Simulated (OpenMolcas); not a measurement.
**CHS (thioformyl radical): levels of theory compared**

Aim: a comparison of 3 runs (UHF/STO-3G, ROMP2/STO-3G, ROCCSD(T)/STO-3G) of CHS (thioformyl radical). 

The results are computed with OpenMolcas 26.06.

### Step 1. The structure to begin with

CHS has 3 atoms, charge 0, and is taken as a doublet. SMILES: `[CH]=S`. The C1–H3 distance was set to 1.614 Å, away from the relaxed value. At this shape a bond of the SMILES string is far longer than usual.

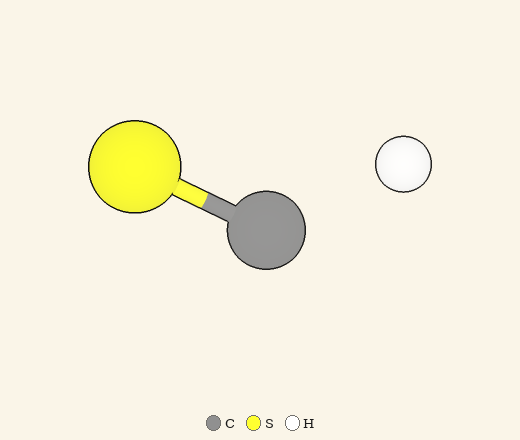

The structure, seen from a chosen angle (carbon grey, sulfur yellow, hydrogen white).

### Step 2. A single-point energy at UHF/STO-3G (run 1)

Input file test.input:

```
>>> EXPORT MOLCAS_PRINT=2

&GATEWAY
 BasLib
 $CurrDir
 BasisSet
 C.STO-3G....
 C1 0.240523 0.621883 0.205413 angstrom
 End of Basis
 BasisSet
 S.STO-3G....
 S2 1.534273 0.019283 0.845773 angstrom
 End of Basis
 BasisSet
 H.STO-3G....
 H3 -0.968690 -0.135960 -0.548560 angstrom
 End of Basis

&SEWARD

&SCF
 UHF
 Spin
 2
 Thresholds
 1e-10 1e-07 1e-07 1e-05
 PrOrbitals
 1 1
```

The basis set STO-3G is read from a file made from the Basis Set Exchange's data (not shown).

Started as:

```bash
$ export MOLCAS_MEM=1860
$ pymolcas test.input > test.log
```

What it wrote:

```text
--- Start Module: gateway ---
[...]
--- Stop Module: gateway /rc=_RC_ALL_IS_WELL_ ---
--- Start Module: seward ---
[...]
      Basis functions           15
--- Stop Module: seward /rc=_RC_ALL_IS_WELL_ ---
--- Start Module: scf ---
[...]
       Convergence after  35 Iterations
[...]
::    Total SCF energy                               -430.9569559079
[...]
      Total spin, S                                     0.7178349294
[...]
      Total electronic charge=   23.000000
      Total            charge=   -0.000000
[...]
      Dipole Moment (debye):
      Origin of the operator (angstrom)=    1.1330    0.1766    0.6437
                   X=  3.4577E-01               Y= -2.3705E-01               Z=  1.6220E-01           Total=  4.4951E-01
      Quadrupole Moment (debye*angstrom):
[...]
--- Stop Module: scf /rc=_RC_ALL_IS_WELL_ ---
[...]
```

Wall time 1.9 s (1 thread of Arm Neoverse V2, shared host); peak memory 0.37 GiB.

### Step 3. A single-point energy at ROMP2/STO-3G (run 2)

Input file test.input:

```
* CHS ROMP2
&gateway
baslib=$CurrDir
basisset
C.STO-3G....
C1 0.240523 0.621883 0.205413 angstrom
End of Basis
basisset
S.STO-3G....
S2 1.534273 0.019283 0.845773 angstrom
End of Basis
basisset
H.STO-3G....
H3 -0.968690 -0.135960 -0.548560 angstrom
End of Basis
&seward
&scf
uhf
spin=2
thresholds=1e-10 1e-07 1e-07 1e-05
prorbitals=1 1
&rasscf
fileorb=$Project.UnaOrb
spin=2
nactel=1 0 0
inactive=11
ras2=1
outorbitals=Canonical
orblisting=Nothing
&caspt2
ipea=0.0
frozen=6
```

The basis set STO-3G is read from a file made from the Basis Set Exchange's data (not shown).

Started as:

```bash
$ export MOLCAS_MEM=1860
$ pymolcas test.input > test.log
```

What it wrote:

```text
--- Start Module: gateway ---
[...]
--- Stop Module: gateway /rc=_RC_ALL_IS_WELL_ ---
[...]
      Basis functions           15
[...]
       Convergence after  35 Iterations
[...]
::    Total SCF energy                               -430.9569559079
[...]
      Total spin, S                                     0.7178349294
[...]
--- Start Module: rasscf ---
[...]
      Number of active orbitals                  1
[...]
      Spin quantum number                      0.5
[...]
      Active orbitals                            1
[...]
      Number of CSFs                             1
[...]
      Number of root(s) required                 1
[...]
      Convergence after 16 iterations
[...]
      printout of CI-coefficients larger than  0.05 for root  1
      energy=    -430.936758
      conf/sym  1     Coeff  Weight
             1  u   1.00000 1.00000
      Natural orbitals and occupation numbers for root  1
      sym 1:   1.000000
      ************************************************************************************************************************
      *                                                    Final results                                                     *
[...]
::    RASSCF root number  1 Total energy:   -430.93675825
[...]
      Total electronic charge=   23.000000
      Total            charge=   -0.000000
[...]
      Dipole Moment (debye):
      Origin of the operator (angstrom)=    1.1330    0.1766    0.6437
                   X= -2.5796E-01               Y= -2.7476E-01               Z= -1.7415E-01           Total=  4.1517E-01
      Quadrupole Moment (debye*angstrom):
[...]
--- Stop Module: rasscf /rc=_RC_ALL_IS_WELL_ ---
--- Start Module: caspt2 ---
[...]
 ###    WARNING: User changed nr of frozen orbitals.                         ###
 ###############################################################################
[...]
      E2 (Variational):          -0.1368536233
      Total energy:            -431.0736118729
[...]
      Reference weight:           0.90455
[...]
::    CASPT2 Root  1     Total energy:   -431.07361187
[...]
--- Stop Module: caspt2 /rc=_RC_ALL_IS_WELL_ ---
[...]
```

Wall time 2.6 s (1 thread of Arm Neoverse V2, shared host); peak memory 0.37 GiB.

### Step 4. A single-point energy at ROCCSD(T)/STO-3G (run 3)

Input file test.input:

```
&gateway
 baslib=$CurrDir
 basisset
 C.STO-3G....
 C1 0.240523 0.621883 0.205413 angstrom
 End of Basis
 basisset
 S.STO-3G....
 S2 1.534273 0.019283 0.845773 angstrom
 End of Basis
 basisset
 H.STO-3G....
 H3 -0.968690 -0.135960 -0.548560 angstrom
 End of Basis

&seward

&scf
 uhf
 spin=2
 thresholds=1e-10 1e-07 1e-07 1e-05
 prorbitals=1 1

&rasscf
 fileorb=$Project.UnaOrb
 spin=2
 nactel=1 0 0
 inactive=11
 ras2=1
 outorbitals=Canonical
 orblisting=Nothing

&motra
 jobiph
 frozen=6

&ccsdt
 cct
 triples=3
 iterations=80
 accuracy=1e-08
 extrapolation=5 4
```

The basis set STO-3G is read from a file made from the Basis Set Exchange's data (not shown).

Started as:

```bash
$ export MOLCAS_MEM=1860
$ pymolcas test.input > test.log
```

What it wrote:

```text
--- Start Module: gateway ---
[...]
--- Stop Module: gateway /rc=_RC_ALL_IS_WELL_ ---
[...]
      Basis functions           15
[...]
       Convergence after  35 Iterations
[...]
::    Total SCF energy                               -430.9569559079
[...]
      Total spin, S                                     0.7178349294
[...]
      Number of active orbitals                  1
[...]
      Spin quantum number                      0.5
[...]
      Active orbitals                            1
[...]
      Number of CSFs                             1
[...]
      Number of root(s) required                 1
[...]
      Convergence after 16 iterations
[...]
      printout of CI-coefficients larger than  0.05 for root  1
      energy=    -430.936758
      conf/sym  1     Coeff  Weight
             1  u   1.00000 1.00000
      Natural orbitals and occupation numbers for root  1
      sym 1:   1.000000
      ************************************************************************************************************************
      *                                                    Final results                                                     *
[...]
::    RASSCF root number  1 Total energy:   -430.93675825
[...]
      Total electronic charge=   23.000000
      Total            charge=   -0.000000
[...]
      Dipole Moment (debye):
      Origin of the operator (angstrom)=    1.1330    0.1766    0.6437
                   X= -2.5796E-01               Y= -2.7476E-01               Z= -1.7415E-01           Total=  4.1517E-01
      Quadrupole Moment (debye*angstrom):
[...]
--- Start Module: motra ---
[...]
      *** WARNING: Default frozen orbitals is overwritten by user input.
      *** Default values:   6
[...]
--- Stop Module: motra /rc=_RC_ALL_IS_WELL_ ---
--- Start Module: ccsdt ---
[...]
      Convergence after                    21  Iterations
      Total energy (diff) :    -431.08877947       0.00000000
[...]
 METHOD                       : CCSD+T(CCSD)+<T3(1)WT1>+<T3(1)UT2> = CCSD(T)
[...]
       CCSD     =      -431.0887794663140
[...]
--- Stop Module: ccsdt /rc=_RC_ALL_IS_WELL_ ---
[...]
```

Wall time 2.7 s (1 thread of Arm Neoverse V2, shared host); peak memory 0.37 GiB.

### Step 5. The series

```tsv
run	level	frozen core orbitals	cc max iter	energy (Eh)	wall time
1	UHF/STO-3G	–	–	-430.956956	1.9 s
2	ROMP2/STO-3G	6	–	-431.073612	2.6 s
3	ROCCSD(T)/STO-3G	6	80	-431.105944	2.7 s
```

### Step 6. What came out

```
             quantity          value
  run 3: total energy  -431.10594 Eh
run 3: (T) correction     -17.16 mEh
```

**Reading.** In runs 1, 2, 3 the basis is minimal, so the values are rough. Spin contamination of the reference: run 1 ⟨S²⟩ = 1.23. All runs together took 7.1 s, the longest 2.7 s.
